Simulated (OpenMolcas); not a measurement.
Excited-state calculation of CH$_{6}$Sn (part 1 of 2)

- system: CH$_{6}$Sn
- method: CASPT2/ANO-RCC-VDZP, DKH2 (OpenMolcas 26.06)

Some settings of this run were made unusual or wrong on purpose. The geometry comes from this level: PBE0-D4/def2-TZVP.

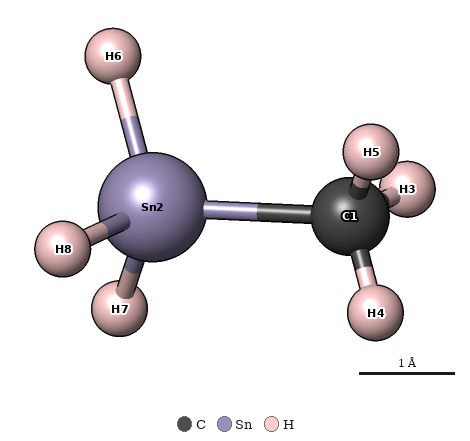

**Figure 1.** The structure as given in the input (ball-and-stick view, seen at a tilt; atoms are numbered from 1 in the order of the input). Sticks mark near contacts. Bond lengths as drawn: C–H 1.09 Å, C–Sn 2.14 Å and H–Sn 1.71 Å.

## The input
```
* CH6Sn CASPT2

&GATEWAY
  Coord
  8
  angstrom
  C        1.094500       0.367400      -0.110600
  Sn      -0.919400      -0.329100       0.082100
  H        1.300500       0.627700      -1.148800
  H        1.789300      -0.411200       0.204000
  H        1.244600       1.249200       0.512300
  H       -2.012000       0.886800      -0.417500
  H       -1.156700      -1.716400      -0.887800
  H       -1.248700      -0.731500       1.710400
  Basis=ANO-RCC-VDZP
  Group=NoSym
  RICD

&SEWARD

&RASSCF
  FileOrb=$CurrDir/step2.RasOrb
  Spin=1
  Nactel=2 0 0
  Inactive=30
  Ras2=2
  CIRoot=2 2 1
  OrbListing=Nothing
  OrbAppear=Compact
  NRoots=3

&CASPT2
  Multistate=all
```

Hardware: 1 thread of Intel Xeon (Granite Rapids), 64 GiB of memory available, shared host.

Run as:
```bash
export MOLCAS_MEM=1860
pymolcas step15.inp > step15.log
```

## Output
```
--- Start Module: gateway ---

                                              &GATEWAY

                       available to each process: 1.9 GB of memory, 1 thread

++    Symmetry information:
      ---------------------

                    Character Table for C1

                             E
                    a        1  x, y, xy, Rz, z, xz, Ry, yz, Rx, I
--

++    Basis set information:
      ----------------------

      Basis set label: C.ANO-RCC...3S2P1D.

      Electronic valence basis set:
      ------------------
      Associated Effective Charge   6.000000 au
      Associated Actual Charge      6.000000 au
      Nuclear Model: Point charge

      Shell  nPrim  nBasis  Cartesian Spherical Contaminant
         s      14       3        X
         p       9       2        X
         d       4       1                 X

      Basis set label: SN.ANO-RCC...6S5P3D1F.

      Electronic valence basis set:
      ------------------
      Associated Effective Charge  50.000000 au
      Associated Actual Charge     50.000000 au
      Nuclear Model: Point charge

      Shell  nPrim  nBasis  Cartesian Spherical Contaminant
         s      22       6        X
         p      19       5        X
         d      13       3                 X
         f       5       1                 X

      Basis set label: H.ANO-RCC...2S1P.

      Electronic valence basis set:
      ------------------
      Associated Effective Charge   1.000000 au
      Associated Actual Charge      1.000000 au
      Nuclear Model: Point charge

      Shell  nPrim  nBasis  Cartesian Spherical Contaminant
         s       8       2        X
         p       4       1        X
--

++    Molecular structure info:
      -------------------------

                    ************************************************
                    **** Cartesian Coordinates / bohr, angstrom ****
                    ************************************************

     Center  Label                x              y              z                     x              y              z
        1      C1               2.068305       0.694285      -0.209004              1.094500       0.367400      -0.110600
        2      SN2             -1.737414      -0.621909       0.155147             -0.919400      -0.329100       0.082100
        3      H3               2.457589       1.186181      -2.170917              1.300500       0.627700      -1.148800
        4      H4               3.381287      -0.777055       0.385504              1.789300      -0.411200       0.204000
        5      H5               2.351953       2.360646       0.968107              1.244600       1.249200       0.512300
        6      H6              -3.802129       1.675809      -0.788961             -2.012000       0.886800      -0.417500
        7      H7              -2.185846      -3.243526      -1.677699             -1.156700      -1.716400      -0.887800
        8      H8              -2.359701      -1.382335       3.232188             -1.248700      -0.731500       1.710400

                    ***************************************
                    *    InterNuclear Distances / bohr    *
                    ***************************************

               1 C1            2 SN2           3 H3            4 H4            5 H5            6 H6
    1 C1       0.000000
    2 SN2      4.043325        0.000000
    3 H3       2.059759        5.126189        0.000000
    4 H4       2.059661        5.126230        3.353029        0.000000
    5 H5       2.059806        5.126350        3.353207        3.353226        0.000000
    6 H6       5.980112        3.230154        6.429122        7.680975        6.436537        0.000000
    7 H7       5.980069        3.230060        6.436385        6.429094        7.681058        5.253768
    8 H8       5.980083        3.230119        7.680957        6.436530        6.429281        5.253806

               7 H7            8 H8
    7 H7       0.000000
    8 H8       5.253689        0.000000

                    *******************************************
                    *    InterNuclear Distances / angstrom    *
                    *******************************************

               1 C1            2 SN2           3 H3            4 H4            5 H5            6 H6
    1 C1       0.000000
    2 SN2      2.139635        0.000000
    3 H3       1.089978        2.712662        0.000000
    4 H4       1.089926        2.712684        1.774347        0.000000
    5 H5       1.090003        2.712747        1.774441        1.774451        0.000000
    6 H6       3.164539        1.709324        3.402145        4.064597        3.406069        0.000000
    7 H7       3.164516        1.709274        3.405988        3.402130        4.064641        2.780175
    8 H8       3.164523        1.709305        4.064587        3.406065        3.402229        2.780194

               7 H7            8 H8
    7 H7       0.000000
    8 H8       2.780132        0.000000

                    **************************************
                    *    Valence Bond Angles / degree    *
                    **************************************
                          Atom centers                 Phi
                      3 H3       1 C1       4 H4       108.97
                      3 H3       1 C1       5 H5       108.97
                      4 H4       1 C1       5 H5       108.98
--

            Nuclear Potential Energy            164.43345840 au

--- Stop Module: gateway /rc=_RC_ALL_IS_WELL_ ---
--- Module gateway spent 6 seconds ---

--- Start Module: seward ---

                                              &SEWARD

                       available to each process: 1.9 GB of memory, 1 thread

               SEWARD will generate:
                  Multipole Moment integrals up to order  2
                  Kinetic Energy integrals
                  Nuclear Attraction integrals (point charge)
                  One-Electron Hamiltonian integrals
                  Velocity integrals
                  Relativistic Douglas-Kroll-Hess integrals:
                    - Parametrization         : EXP
                    - DKH order of Hamiltonian: 2
                    - DKH order of Properties : 0
                         - multipole moment operators
                         - electric potential operators
                         - contact operators
                  Orbital angular momentum around ( -1.3313  -0.4815   0.1163 )
                  Velocity quadrupole around ( -1.3313  -0.4815   0.1163 )
                  Atomic mean-field integrals
                  RI decomposed two-electron repulsion integrals stored Cholesky style
                   - acCD auxiliary basis
                   - CD Threshold:   1.00E-04

                   Integrals are discarded if absolute value <: 1.00E-14
                   Integral cutoff threshold is set to       <: 1.00E-16

            Nuclear Potential Energy            164.43345840 au

      Basis set specifications :
      Symmetry species         a
      Basis functions           87

--- Stop Module: seward /rc=_RC_ALL_IS_WELL_ ---
--- Module seward spent 2 seconds ---

--- Start Module: rasscf ---

                                              &RASSCF

                       available to each process: 1.9 GB of memory, 1 thread

      Header of the ONEINT file:
      --------------------------

      OrdInt status: non-squared

      Cartesian coordinates in angstrom:
      -----------------------------------------------------
      No.  Label        X            Y            Z
      -----------------------------------------------------
       1   C1         1.09450000   0.36740000  -0.11060000
       2   SN2       -0.91940000  -0.32910000   0.08210000
       3   H3         1.30050000   0.62770000  -1.14880000
       4   H4         1.78930000  -0.41120000   0.20400000
       5   H5         1.24460000   1.24920000   0.51230000
       6   H6        -2.01200000   0.88680000  -0.41750000
       7   H7        -1.15670000  -1.71640000  -0.88780000
       8   H8        -1.24870000  -0.73150000   1.71040000
      -----------------------------------------------------
      Nuclear repulsion energy =  164.43345840

++    Wave function specifications:
      -----------------------------

      Number of closed shell electrons          60
      Number of electrons in active shells       2
      Max number of holes in RAS1 space          0
      Max nr of electrons in RAS3 space          0
      Number of inactive orbitals               30
      Number of active orbitals                  2
      Number of secondary orbitals              55
      Spin quantum number                      0.0
      State symmetry                             1
--

++    Orbital specifications:
      -----------------------

      Symmetry species                           1
                                                 a
      Frozen orbitals                            0
      Inactive orbitals                         30
      Active orbitals                            2
      RAS1 orbitals                              0
      RAS2 orbitals                              2
      RAS3 orbitals                              0
      Secondary orbitals                        55
      Deleted orbitals                           0
      Number of basis functions                 87
--

++    CI expansion specifications:
      ----------------------------

      Number of CSFs                             3
      Number of spin combinations                3
      Number of determinants                     4
      Number of root(s) required                 2
      Root chosen for geometry opt.              2
      CI roots used                              1     2
      weights                                0.500 0.500
      highest root included in the CI            2
      max. size of the explicit Hamiltonian      3
--

++    Optimization specifications:
      ----------------------------

      RASSCF algorithm: LK RI/DF
      Maximum number of macro iterations       200
      Maximum number of SX iterations          100
      Threshold for RASSCF energy            1.000E-08
      Threshold for max MO rotation          1.000E-01
      Threshold for max BLB element          1.000E-04
      Level shift parameter                  5.000E-01
      Make Quasi-Newton update
--

      The MO-coefficients are taken from the file:
      step2.RasOrb
      Title: RASSCF average (pseudo-natural) orbitals

      Total molecular charge    0.00

      ************************************************************************************************************************
      *                                            Wave function control section                                             *
      ************************************************************************************************************************

                                         RASSCF iterations: Energy and convergence statistics
                                         ----------------------------------------------------

          iter iter root      energy       change     param      element    value   shift minimum  type update hh:mm:ss
 Nr of preliminary CI iterations:   1
      Total energies have been shifted. Add                -6000.00 au
        1   1    3    0  -213.66459384    0.00E+00  -1.94E-05   32  39 1 -6.99E-06   0.22   0.00    SX    NO    0:00:00
        2   1    3    0  -213.66459384   -9.50E-10   1.28E-05   32  39 1 -4.59E-06   0.22   0.00    SX    NO    0:00:00
        3   1    2    0  -213.66459384   -3.48E-10  -8.72E-06   32  39 1 -3.00E-06   0.22   0.00    SX    NO    0:00:00
        4   1    2    0  -213.66459384   -1.71E-10  -7.69E-06   32  34 1  2.10E-06   0.22   0.00    SX    NO    0:00:00
      Convergence after  4 iterations
        5   1    2    0  -213.66459384   -1.01E-10  -7.69E-06   32  34 1  1.84E-06   0.22   0.00    SX    NO    0:00:00

      ************************************************************************************************************************
                                                      Wave function printout:
                       occupation of active orbitals, and spin coupling of open shells (u,d: Spin up or down)
      ************************************************************************************************************************

      Note: transformation to natural orbitals
      has been made, which may change the order of the CSFs.

      printout of CI-coefficients larger than  0.05 for root  1
      energy=   -6213.803180
      conf/sym  11     Coeff  Weight
             1  20   0.99991 0.99982

      printout of CI-coefficients larger than  0.05 for root  2
      energy=   -6213.526008
      conf/sym  11     Coeff  Weight
             2  ud   0.99996 0.99992

      Natural orbitals and occupation numbers for root  1
      sym 1:   1.999800   0.000200

      Natural orbitals and occupation numbers for root  2
      sym 1:   1.012580   0.987420

      ************************************************************************************************************************
      *                                                    Final results                                                     *
      ************************************************************************************************************************

++    Final optimization conditions:
      ------------------------------

      Average CI energy                           -6213.66459384
      RASSCF energy for state  2                  -6213.52600771
      Super-CI energy                                -0.00000000
      RASSCF energy change                           -0.00000000
      Max change in MO coefficients               1.393E-05
      Max non-diagonal density matrix element    -7.688E-06
      Maximum BLB matrix element                  1.842E-06
      (orbital pair  32,  34 in symmetry   1)
      Norm of electronic gradient            1.691E-01
--

      Final state energy(ies):
      ------------------------

::    RASSCF root number  1 Total energy:  -6213.80317996
::    RASSCF root number  2 Total energy:  -6213.52600771
      Von Neumann Entropy (Root   1) =  0.00147

      Mulliken population analysis for root number:  1
      -----------------------------------------------

++    Molecular charges:
      ------------------

      Mulliken charges per centre
      ---------------------------

                C1      SN2     H3      H4      H5      H6      H7      H8
      Total    6.3159 49.0559  1.0004  1.0005  1.0004  1.2090  1.2090  1.2090

      N-E     -0.3159  0.9441 -0.0004 -0.0005 -0.0004 -0.2090 -0.2090 -0.2090

      Total electronic charge=   62.000000

      Total            charge=   -0.000000
--

      Expectation values of various properties for root number:  1
      -----------------------------------------------------------

++    Molecular properties:
      ---------------------

      Charge (e):
                      =   -0.0000
      Dipole Moment (debye):
      Origin of the operator (angstrom)=   -0.7045   -0.2548    0.0615
                   X=  4.8561E-01               Y=  1.6788E-01               Z= -4.6776E-02           Total=  5.1593E-01
      Quadrupole Moment (debye*angstrom):
      Origin of the operator (angstrom)=   -0.7045   -0.2548    0.0615
                  XX= -3.5301E+01              XY=  3.2443E-01              XZ= -8.9946E-02              YY= -3.6127E+01
                  YZ= -3.0867E-02              ZZ= -3.6231E+01
      In traceless form (debye*angstrom)
                  XX=  8.7761E-01              XY=  4.8664E-01              XZ= -1.3492E-01              YY= -3.6093E-01
                  YZ= -4.6300E-02              ZZ= -5.1669E-01
--

      LoProp population analysis for root number:  1
      -----------------------------------------------
```

The OpenMolcas run behind this (8 atoms in its input) took 12 s of wall time on one thread of Intel Xeon 6975P-C (Granite Rapids). The machine was shared with other jobs.
